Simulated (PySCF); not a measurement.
# C3H9Co: ligand-field states

Wanted: ligand-field states for C3H9Co.

Computed with PySCF 2.14.0 and routines of our own; the level stands in each step. Atoms count from 0.

### 1 The starting structure

13 atoms, charge 0, states of the metal's open shell are computed; geometry from: model start, shaken.

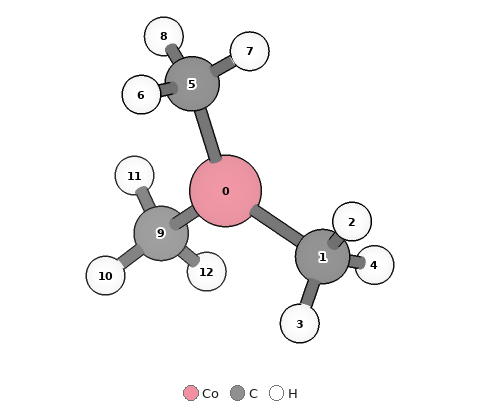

The starting geometry (cobalt pink, carbon grey, hydrogen white); sticks join atoms by distance alone.

### 2 Optimising the geometry at PBE0-D3(BJ)/def2-TZVP

Job settings and geometry (Å):

```
{"job": {"xc": "PBE0", "basis": "def2-TZVP", "d3": "d3bj", "grid": 1, "maxiter": 45, "kind": "geom"}, "charge": 0, "metal": "Co", "open_shell": "d6"}
Co     0.000020     0.004480    -0.004110
C      1.876640    -0.006820    -0.014870
H      2.267120     1.053770    -0.007380
H      2.256910    -0.509480     0.900530
H      2.267800    -0.530790    -0.895620
C     -0.934570     1.616620    -0.006860
H     -1.161630     1.943260     1.006040
H     -0.361390     2.391180    -0.512760
H     -1.906010     1.512210    -0.554580
C     -0.953080    -1.637520     0.001700
H     -1.156060    -1.969770     1.018980
H     -1.920490    -1.499100    -0.528940
H     -0.358350    -2.396930    -0.525590
```

Run with:

```
OMP_NUM_THREADS=1 python lf_run.py task.json out
```

The driver reads the jobs from task.json and runs them one after another.

The program printed:

```text
step   0  E = -1502.07531840  max force = 0.048359
step   1  E = -1502.08818324  max force = 0.012199
step   2  E = -1502.08907550  max force = 0.004750
step   3  E = -1502.08928954  max force = 0.001340
step   4  E = -1502.08931451  max force = 0.001182
step   5  E = -1502.08934925  max force = 0.000957
step   6  E = -1502.08937887  max force = 0.000941
step   7  E = -1502.08941063  max force = 0.000604
step   8  E = -1502.08943622  max force = 0.000656
step   9  E = -1502.08945616  max force = 0.000643
step  10  E = -1502.08946467  max force = 0.000514
step  11  E = -1502.08946746  max force = 0.000203
optimisation converged
```

Wall time 5.1 min (1 thread of Arm Neoverse V2, shared host); peak memory 0.86 GiB.

Relaxation path:

| step | energy from step 0 (eV) | largest force component (eV/Å) |
| --- | --- | --- |
| 0 | 0.0000 | 2.4867 |
| 1 | -0.3501 | 0.6273 |
| 2 | -0.3743 | 0.2443 |
| 3 | -0.3802 | 0.0689 |
| 4 | -0.3809 | 0.0608 |
| 5 | -0.3818 | 0.0492 |
| 6 | -0.3826 | 0.0484 |
| 7 | -0.3835 | 0.0311 |
| 8 | -0.3842 | 0.0337 |
| 9 | -0.3847 | 0.0331 |
| 10 | -0.3849 | 0.0264 |
| 11 | -0.3850 | 0.0104 |

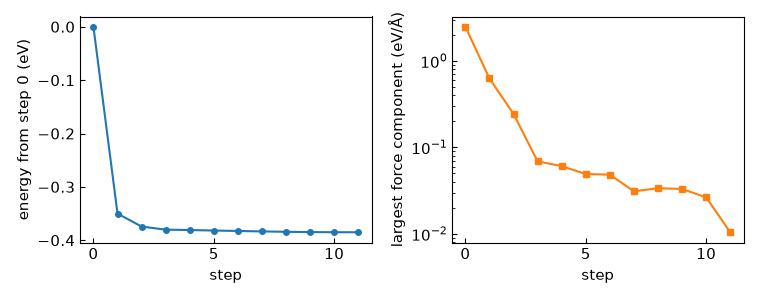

Energy and force, step by step.

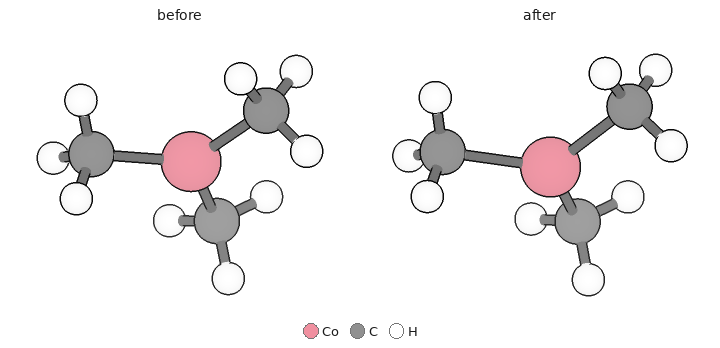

Before and after, at one scale.

Distances of close pairs at the start and the end, largest changes first:

| bond | before (Å) | after (Å) | change (Å) |
| --- | --- | --- | --- |
| Co0–C5 | 1.863 | 2.001 | +0.137 |
| Co0–C1 | 1.877 | 2.004 | +0.128 |
| Co0–C9 | 1.899 | 2.002 | +0.104 |
| C1–H2 | 1.130 | 1.091 | -0.039 |
| C5–H8 | 1.120 | 1.091 | -0.029 |
| C9–H11 | 1.112 | 1.091 | -0.021 |
| C1–H3 | 1.111 | 1.094 | -0.018 |
| C9–H12 | 1.099 | 1.091 | -0.008 |

The next job starts from the end point, and lists it.

| at the end point | value |
| --- | --- |
| point group (found at 0.08 Å tolerance) | C1 |
| rotational constants (GHz, main isotopes) | 4.872, 4.791, 2.549 |
| dipole moment (D) | 0.40 |
| ⟨S²⟩ | 6.010 |

### 3 Ligand-field states: state-averaged CASSCF

Job settings and geometry (Å):

```
{"job": {"kind": "lf", "basis": {"metal": "x2c-TZVPall", "ligand": "x2c-SVPall"}, "nevpt": true}, "charge": 0, "metal": "Co", "open_shell": "d6"}
Co     0.000000     0.000000     0.000000
C      1.997694    -0.017803    -0.160420
H      2.388285     1.000030    -0.205736
H      2.393108    -0.542371     0.713804
H      2.257661    -0.568370    -1.067168
C     -1.004168     1.723182    -0.160153
H     -1.224526     2.058118     0.858263
H     -0.385225     2.464414    -0.668867
H     -1.934549     1.555110    -0.705382
C     -0.989375    -1.733177    -0.160253
H     -1.205918    -2.068303     0.858807
H     -1.921275    -1.575974    -0.705933
H     -0.361604    -2.467707    -0.667895
```

With the program's defaults for keys left out, this is: state-averaged CASSCF of the metal d shell, SC-NEVPT2 on the averaged canonical orbitals, state-interaction spin-orbit coupling.

The program printed:

```text
basis functions 135, electrons 54, active (6e, 5o)
stage 1: DIIS on the effective Fock matrix, level shift 0.30
cycle   1  E = -1500.8437343930  dE = -1.501e+03  max|g| = 3.816e+00
cycle   2  E = -1505.9341290217  dE = -5.090e+00  max|g| = 2.271e+00
cycle   3  E = -1500.0601026182  dE =  5.874e+00  max|g| = 4.082e+00
cycle   4  E = -1508.3111827594  dE = -8.251e+00  max|g| = 1.180e+00
cycle   5  E = -1509.6736396816  dE = -1.362e+00  max|g| = 6.519e-01
cycle   6  E = -1510.0523186845  dE = -3.787e-01  max|g| = 1.931e-01
cycle   7  E = -1510.1835939842  dE = -1.313e-01  max|g| = 1.455e-01
cycle   8  E = -1510.2574160499  dE = -7.382e-02  max|g| = 8.905e-02
cycle   9  E = -1510.2766321246  dE = -1.922e-02  max|g| = 1.026e-01
cycle  10  E = -1510.2850628941  dE = -8.431e-03  max|g| = 9.727e-02
cycle  11  E = -1510.2720302564  dE =  1.303e-02  max|g| = 1.324e-01
cycle  12  E = -1510.2089376386  dE =  6.309e-02  max|g| = 1.702e-01
cycle  13  E = -1510.1382441908  dE =  7.069e-02  max|g| = 2.351e-01
cycle  14  E = -1510.0456782670  dE =  9.257e-02  max|g| = 3.554e-01
cycle  15  E = -1509.9061270937  dE =  1.396e-01  max|g| = 4.776e-01
stage 2: quasi-Newton rotations from the point of smallest gradient
cycle  17  E = -1510.3002191647  dE = -4.280e-02  max|g| = 1.031e-01
cycle  18  E = -1510.3337072867  dE = -3.349e-02  max|g| = 5.993e-02
cycle  20  E = -1510.3529872124  dE = -1.928e-02  max|g| = 9.539e-02
cycle  21  E = -1510.3705449403  dE = -1.756e-02  max|g| = 3.279e-02
cycle  22  E = -1510.3732839885  dE = -2.739e-03  max|g| = 1.702e-02
cycle  23  E = -1510.3736659734  dE = -3.820e-04  max|g| = 9.734e-03
cycle  24  E = -1510.3737481500  dE = -8.218e-05  max|g| = 3.780e-03
cycle  25  E = -1510.3737706079  dE = -2.246e-05  max|g| = 1.868e-03
cycle  26  E = -1510.3737739232  dE = -3.315e-06  max|g| = 1.479e-03
cycle  27  E = -1510.3737743870  dE = -4.638e-07  max|g| = 3.748e-04
cycle  28  E = -1510.3737744902  dE = -1.033e-07  max|g| = 3.333e-04
cycle  29  E = -1510.3737745063  dE = -1.607e-08  max|g| = 1.184e-04
cycle  30  E = -1510.3737745105  dE = -4.248e-09  max|g| = 6.437e-05
cycle  31  E = -1510.3737745114  dE = -8.154e-10  max|g| = 3.189e-05
cycle  32  E = -1510.3737745116  dE = -2.069e-10  max|g| = 1.145e-05
cycle  33  E = -1510.3737745116  dE = -3.115e-11  max|g| = 3.685e-06
converged average energy = -1510.3737745116

 mult deg   label        CASSCF/cm-1   NEVPT2/cm-1
   5   1   5D                  0.0           0.0
   5   1   5D               2368.6         371.8
   5   1   5D               2467.5         552.9
   3   1   3G              19390.6         744.1
   3   1   3G              19291.6         770.6
   3   1   3H              19561.8        7891.9
   3   1   3H              18877.1        7946.7
   3   1   3H              20399.6       10298.0
   3   1   3H              20437.6       10371.8
   1   1   1G              30832.3       13035.6
   3   1   3H              20846.3       15448.6
   3   1   3H              20803.8       15652.7
   3   1   3H              21782.7       16021.9
   3   1   3H              21723.4       16198.6
   3   1   3F              24443.7       19661.0
   1   1   1I              31886.4       20206.9
   1   1   1I              31923.1       20444.0
   1   1   1G              31246.6       20452.6
   3   1   3P              25162.2       20543.6
   3   1   3P              25101.6       20548.6
   1   1   1G              31312.0       20584.4
   3   1   3H              26002.4       21052.1
   5   1   5D              14580.6       21541.8
   3   1   3F              28337.2       21616.7
   5   1   5D              14674.1       21631.4
   1   1   1I              31086.5       21968.6
   1   1   1I              31180.4       22869.6
   3   1   3H              26598.6       23065.6
   3   1   3G              26403.6       23074.6
   3   1   3H              26690.4       23250.0
   3   1   3F              30621.7       23608.5
   1   1   1F              36619.3       24655.4
   1   1   1I              34188.9       25069.5
   1   1   1I              34230.2       25282.8
   3   1   3F              27452.7       25639.3
   3   1   3F              27426.3       25679.6
   1   1   1I              36343.5       26748.1
   1   1   1I              33490.1       27500.4
   1   1   1I              33538.4       27688.9
   1   1   1I              34832.3       28413.3
   1   1   1D              38133.1       30330.8
   1   1   1D              38085.4       30483.3
   1   1   1I              34654.0       31047.4
   3   1   3P              37435.7       31517.9
   3   1   3P              37489.2       31640.3
   1   1   1I              41050.3       32860.2
   1   1   1I              39614.7       34136.4
   3   1   3P              34949.5       35789.3
   1   1   1I              40922.4       36367.4
   1   1   1I              40086.2       36809.9
   1   1   1I              40146.0       36889.7
   1   1   1D              46079.3       37788.3
   1   1   1I              40905.9       37841.1
   1   1   1D              46139.4       37854.3
   1   1   1G              43806.6       42830.9
   1   1   1G              43823.9       42858.4
   3   1   3G              40780.9       43370.4
   3   1   3G              40814.1       43419.9
   3   1   3G              39172.5       43552.4
   3   1   3G              39254.1       43725.1

spin-orbit levels / cm-1
      0.00  x1  5D 0.68 5D 0.25 5D 0.05
      1.53  x1  5D 0.65 5D 0.29
     43.33  x1  5D 0.70 5D 0.21 5D 0.05
     93.37  x1  5D 0.58 5D 0.20 5D 0.14
    101.65  x1  5D 0.62 5D 0.22 5D 0.10
    360.48  x1  5D 0.50 5D 0.34 3G 0.09
    365.07  x1  5D 0.49 5D 0.34 3G 0.09
    675.79  x1  5D 0.28 3G 0.25 3G 0.22
    697.37  x1  5D 0.37 3G 0.22 5D 0.17
    713.63  x1  3G 0.39 3G 0.20 5D 0.18
    714.98  x1  5D 0.30 3G 0.29 5D 0.23
    955.97  x1  5D 0.50 5D 0.42 3G 0.06
   1045.07  x1  5D 0.42 3G 0.20 3G 0.18
   1098.53  x1  5D 0.55 5D 0.22 3G 0.11
   1246.74  x1  5D 0.40 5D 0.20 5D 0.19
   1266.99  x1  5D 0.40 5D 0.37 5D 0.18
   1302.45  x1  5D 0.47 5D 0.20 5D 0.18
   1344.97  x1  3G 0.36 5D 0.24 3G 0.22
   1381.70  x1  5D 0.45 3G 0.24 3G 0.19
   1637.28  x1  3G 0.40 3G 0.38 5D 0.14
   1649.81  x1  3G 0.41 3G 0.39 5D 0.13
   8154.40  x1  3H 0.61 3H 0.38
   8160.95  x1  3H 0.61 3H 0.38
   8253.36  x1  3H 0.98
   8321.08  x1  3H 0.98
   8423.82  x1  3H 0.61 3H 0.37
   8440.63  x1  3H 0.61 3H 0.37
  10302.74  x1  3H 0.53 3H 0.41 1G 0.05
  10475.14  x1  3H 0.57 3H 0.41
  10713.64  x1  3H 0.98
```

It took 11 s on 1 thread of Arm Neoverse V2, shared host; peak memory 0.33 GiB.

Warnings kept with the result: strongly covalent, metal-shell active space is small for this complex; spin Hamiltonian not valid, low-lying orbital states.

Key values:

| quantity | value |
| --- | --- |
| spin-orbit constant ζ | 488 cm⁻¹ |

Powder susceptibility:

| T (K) | χT (cm³ K/mol) | μ(eff) |
| --- | --- | --- |
| 2 | 3.095 | 4.97 |
| 5 | 3.462 | 5.26 |
| 10 | 3.699 | 5.44 |
| 20 | 4.025 | 5.67 |
| 30 | 4.233 | 5.82 |
| 50 | 4.455 | 5.97 |
| 75 | 4.568 | 6.04 |
| 100 | 4.620 | 6.08 |
| 150 | 4.665 | 6.11 |
| 200 | 4.671 | 6.11 |
| 250 | 4.648 | 6.10 |
| 300 | 4.604 | 6.07 |

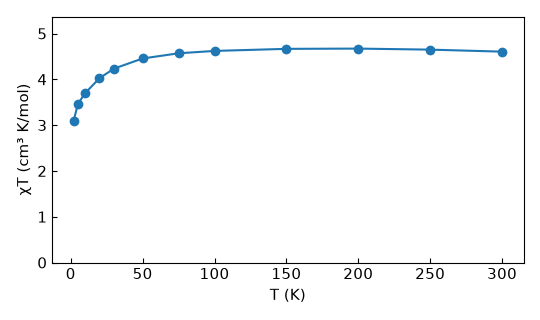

χT against temperature.

The fields below are evaluated on a grid from the run's orbitals.

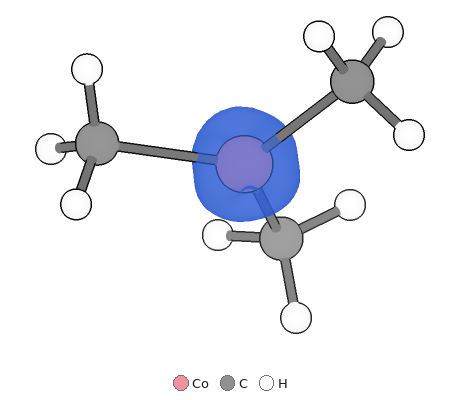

Spin density at ±0.4 e/Å³ (alpha excess blue, beta excess red).

In these pictures sticks join atoms by distance alone, so bonds to metals can be missing or extra.

### 4 Ligand-field states: state-averaged CASSCF (basis x2c-TZVPall)

Settings changed since step 3:

```diff
@@ -1,2 +1,2 @@
-{"job": {"kind": "lf", "basis": {"metal": "x2c-TZVPall", "ligand": "x2c-SVPall"}, "nevpt": true}, "charge": 0, "metal": "Co", "open_shell": "d6"}
+{"job": {"kind": "lf", "basis": "x2c-TZVPall", "nevpt": true}, "charge": 0, "metal": "Co", "open_shell": "d6"}
 Co     0.000000     0.000000     0.000000
```

With the program's defaults for keys left out, this is: state-averaged CASSCF of the metal d shell, SC-NEVPT2 on the averaged canonical orbitals, state-interaction spin-orbit coupling.

The program printed:

```text
basis functions 195, electrons 54, active (6e, 5o)
stage 1: DIIS on the effective Fock matrix, level shift 0.30
cycle   1  E = -1500.9521728020  dE = -1.501e+03  max|g| = 2.892e+00
cycle   2  E = -1505.9728051291  dE = -5.021e+00  max|g| = 2.350e+00
cycle   3  E = -1499.8839723898  dE =  6.089e+00  max|g| = 3.784e+00
cycle   4  E = -1507.9145875308  dE = -8.031e+00  max|g| = 1.108e+00
cycle   5  E = -1509.1797460439  dE = -1.265e+00  max|g| = 6.923e-01
cycle   6  E = -1509.7031283111  dE = -5.234e-01  max|g| = 3.007e-01
cycle   7  E = -1509.8242866287  dE = -1.212e-01  max|g| = 3.324e-01
cycle   8  E = -1509.8319702024  dE = -7.684e-03  max|g| = 2.453e-01
cycle   9  E = -1509.8684417680  dE = -3.647e-02  max|g| = 1.869e-01
cycle  10  E = -1509.8914444317  dE = -2.300e-02  max|g| = 1.862e-01
cycle  11  E = -1509.9178015161  dE = -2.636e-02  max|g| = 2.145e-01
cycle  12  E = -1509.9068112356  dE =  1.099e-02  max|g| = 1.882e-01
cycle  13  E = -1509.8966415925  dE =  1.017e-02  max|g| = 2.334e-01
cycle  14  E = -1510.2136769064  dE = -3.170e-01  max|g| = 2.405e-01
cycle  15  E = -1510.2951472305  dE = -8.147e-02  max|g| = 1.199e-01
stage 2: quasi-Newton rotations from the point of smallest gradient
cycle  17  E = -1510.4060162483  dE = -1.109e-01  max|g| = 9.114e-02
cycle  18  E = -1510.4516414000  dE = -4.563e-02  max|g| = 1.171e-01
cycle  20  E = -1510.4763506705  dE = -2.471e-02  max|g| = 1.201e-01
cycle  21  E = -1510.4870273987  dE = -1.068e-02  max|g| = 8.263e-02
cycle  22  E = -1510.5010777786  dE = -1.405e-02  max|g| = 2.496e-02
cycle  23  E = -1510.5037616681  dE = -2.684e-03  max|g| = 8.642e-03
cycle  24  E = -1510.5043319721  dE = -5.703e-04  max|g| = 3.850e-03
cycle  25  E = -1510.5044236208  dE = -9.165e-05  max|g| = 1.739e-03
cycle  26  E = -1510.5044433797  dE = -1.976e-05  max|g| = 5.597e-04
cycle  27  E = -1510.5044455920  dE = -2.212e-06  max|g| = 2.953e-04
cycle  28  E = -1510.5044459981  dE = -4.061e-07  max|g| = 1.257e-04
cycle  29  E = -1510.5044460834  dE = -8.531e-08  max|g| = 5.954e-05
cycle  30  E = -1510.5044461052  dE = -2.182e-08  max|g| = 4.612e-05
cycle  31  E = -1510.5044461089  dE = -3.614e-09  max|g| = 1.957e-05
cycle  32  E = -1510.5044461097  dE = -8.354e-10  max|g| = 7.744e-06
converged average energy = -1510.5044461097

 mult deg   label        CASSCF/cm-1   NEVPT2/cm-1
   5   1   5D                  0.0           0.0
   5   1   5D               2394.8         428.1
   5   1   5D               2497.1         606.0
   3   1   3G              19450.8        1134.1
   3   1   3G              19355.6        1172.2
   3   1   3H              19609.9        8078.3
   3   1   3H              18929.0        8139.0
   3   1   3H              20450.1       10605.4
   3   1   3H              20486.2       10677.9
   1   1   1G              30875.8       13228.9
   3   1   3H              20896.1       15349.9
   3   1   3H              20853.6       15536.8
   3   1   3H              21845.7       16118.8
   3   1   3H              21788.5       16282.5
   3   1   3F              24484.3       19663.0
   1   1   1G              31313.1       20347.9
   1   1   1G              31375.7       20415.1
   1   1   1I              31973.1       20426.0
   3   1   3P              25223.4       20582.5
   3   1   3P              25160.2       20586.9
   1   1   1I              32008.7       20643.5
   3   1   3H              26079.1       21119.7
   5   1   5D              14574.1       21280.4
   5   1   5D              14663.4       21369.3
   3   1   3F              28403.2       21721.7
   1   1   1I              31129.0       22173.6
   3   1   3G              26467.4       23060.6
   3   1   3H              26665.8       23080.4
   3   1   3H              26758.6       23260.6
   1   1   1I              31235.2       23647.6
   3   1   3F              30652.1       23665.2
   1   1   1F              36665.2       24794.0
   1   1   1I              34261.3       25218.5
   1   1   1I              34301.6       25437.5
   3   1   3F              27483.1       25555.8
   3   1   3F              27454.5       25606.7
   1   1   1I              36402.3       26882.4
   1   1   1I              33579.0       27544.8
   1   1   1I              33625.5       27739.5
   1   1   1I              34901.4       28384.7
   1   1   1D              38201.3       30299.2
   1   1   1D              38151.7       30437.7
   1   1   1I              34737.8       31052.5
   3   1   3P              37479.4       31664.6
   3   1   3P              37531.4       31784.2
   1   1   1I              41080.9       33368.6
   1   1   1I              39696.4       34144.6
   3   1   3P              34965.2       35611.9
   1   1   1I              40142.6       36765.1
   1   1   1I              40941.0       36810.6
   1   1   1I              40952.2       36811.1
   1   1   1I              40205.5       36845.8
   1   1   1D              46169.2       37794.7
   1   1   1D              46233.9       37865.1
   1   1   1G              43833.5       42693.4
   1   1   1G              43851.4       42717.5
   3   1   3G              40790.7       42977.0
   3   1   3G              40823.9       43030.0
   3   1   3G              39190.1       43267.1
   3   1   3G              39267.6       43443.3

spin-orbit levels / cm-1
      0.00  x1  5D 0.72 5D 0.21 5D 0.06
      7.74  x1  5D 0.69 5D 0.27
     44.07  x1  5D 0.74 5D 0.19 5D 0.05
    111.00  x1  5D 0.67 5D 0.18 5D 0.12
    116.02  x1  5D 0.68 5D 0.18 5D 0.10
    438.41  x1  5D 0.54 5D 0.36 3G 0.05
    440.83  x1  5D 0.53 5D 0.36 3G 0.06
    774.94  x1  5D 0.48 5D 0.31 5D 0.08
    783.63  x1  5D 0.33 5D 0.31 5D 0.22
    837.37  x1  5D 0.58 5D 0.14 3G 0.10
    918.34  x1  5D 0.54 3G 0.18 3G 0.15
   1009.52  x1  5D 0.67 5D 0.28 3G 0.03
   1231.70  x1  5D 0.34 5D 0.29 3G 0.18
   1248.61  x1  5D 0.32 5D 0.25 3G 0.19
   1299.76  x1  5D 0.42 5D 0.32 5D 0.23
   1333.38  x1  5D 0.30 3G 0.21 3G 0.20
   1392.47  x1  5D 0.44 3G 0.18 3G 0.18
   1621.14  x1  3G 0.72 5D 0.13 3G 0.07
   1642.97  x1  3G 0.74 5D 0.12 3G 0.06
   1958.18  x1  3G 0.46 3G 0.42 5D 0.07
   1974.02  x1  3G 0.46 3G 0.42 5D 0.07
   8321.40  x1  3H 0.62 3H 0.37
   8328.35  x1  3H 0.62 3H 0.37
   8420.21  x1  3H 0.98
   8494.02  x1  3H 0.98
   8595.98  x1  3H 0.62 3H 0.36
   8611.60  x1  3H 0.62 3H 0.37
  10588.36  x1  3H 0.52 3H 0.41 1G 0.05
  10766.72  x1  3H 0.58 3H 0.41
  10998.82  x1  3H 0.98
```

Wall time 16 s (1 thread of Arm Neoverse V2, shared host); peak memory 0.56 GiB.

Warnings kept with the result: strongly covalent, metal-shell active space is small for this complex.

Key values:

| quantity | value |
| --- | --- |
| spin-orbit constant ζ | 489 cm⁻¹ |

Powder susceptibility:

| T (K) | χT (cm³ K/mol) | μ(eff) |
| --- | --- | --- |
| 2 | 1.243 | 3.15 |
| 20 | 3.939 | 5.61 |
| 100 | 4.654 | 6.10 |
| 300 | 4.717 | 6.14 |

[end of part 1 of 2]
